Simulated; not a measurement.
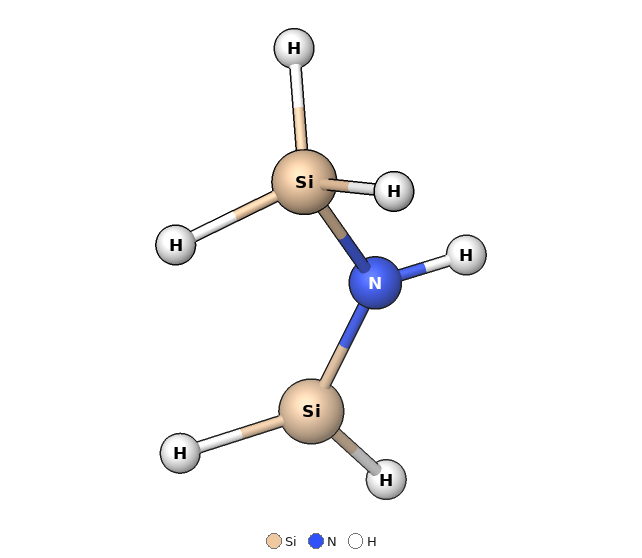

Charge +1, singlet. The computed structure is the end point of a PBE0-D4/def2-TZVP optimisation. No frequency run is at hand to confirm it as a minimum. Properties computed with RKS PBE0-D4/def2-TZVPP.

What does the calculation give?

The species is H6NSi2(+) (`[SiH2+]N[SiH3]`).
- HOMO energy (Kohn–Sham orbital): −13.85 eV
- LUMO energy (Kohn–Sham orbital): −7.81 eV
- HOMO–LUMO gap: 6.04 eV
- dispersion correction: −12.7 kJ/mol

The PBE0-D4/def2-TZVPP run behind this (9 atoms in its input) took 2.4 s of wall time on 2 threads of Intel Xeon at 2.6 GHz. The host was shared, and the program was a development build.
